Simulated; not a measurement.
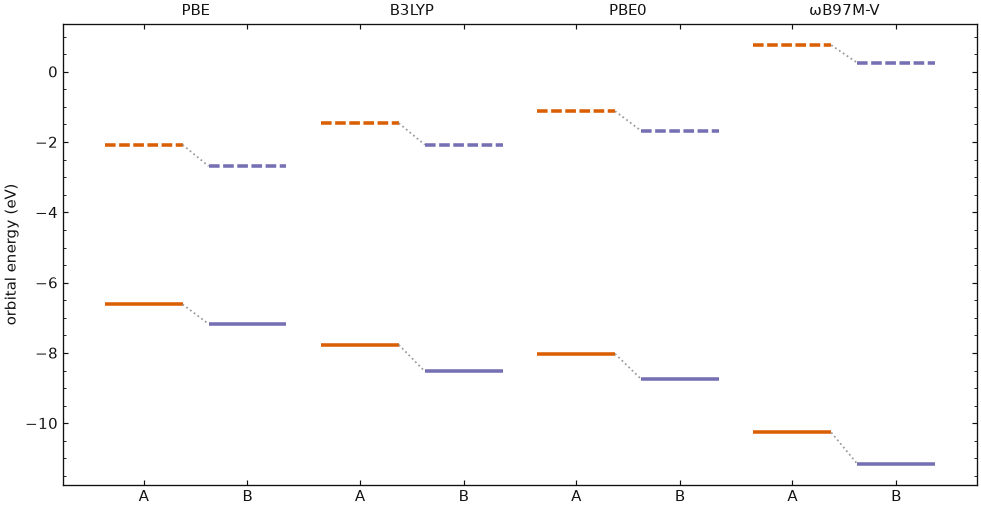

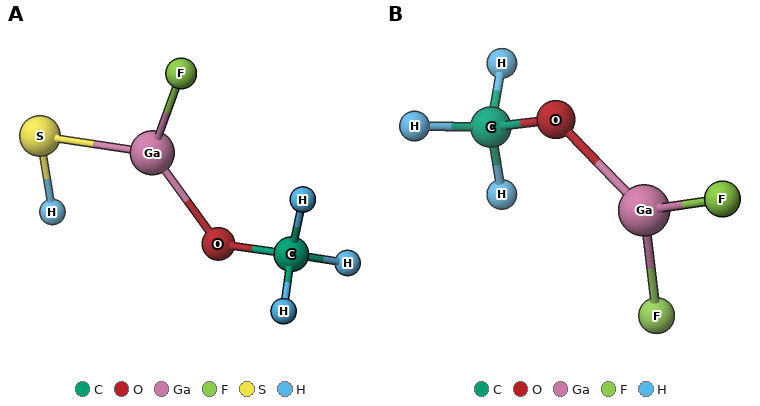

One change: A, CH₄FGaOS (SMILES C[O][Ga]([F])[SH]), becomes B, CH₃F₂GaO (SMILES C[O][Ga]([F])[F]). SH on Ga is replaced by F. HOMO (solid) and LUMO (dashed) computed in def2-TZVPP at PBE0-D4/def2-TZVP geometries, both minima by their frequencies, gas phase. Empty levels above zero depend strongly on the basis.

What does the change do to HOMO and LUMO?

Answer. PBE: the HOMO falls by 0.56 eV, the LUMO falls by 0.61 eV, and the separation goes from 4.54 to 4.49 eV. B3LYP: the HOMO falls by 0.75 eV, the LUMO falls by 0.62 eV, and the separation goes from 6.31 to 6.44 eV. PBE0: the HOMO falls by 0.72 eV, the LUMO falls by 0.56 eV, and the separation goes from 6.90 to 7.07 eV. ωB97M-V: the HOMO falls by 0.89 eV, the LUMO falls by 0.50 eV, and the separation goes from 11.02 to 11.41 eV.

Do the functionals agree on the effect?

Answer. They agree on the direction for both levels; the HOMO shift lies between −0.89 and −0.56 eV and the LUMO shift between −0.62 and −0.50 eV, while the separations themselves differ by up to 6.9 eV between functionals.

Known limits of this run: one conformer of each flexible molecule.
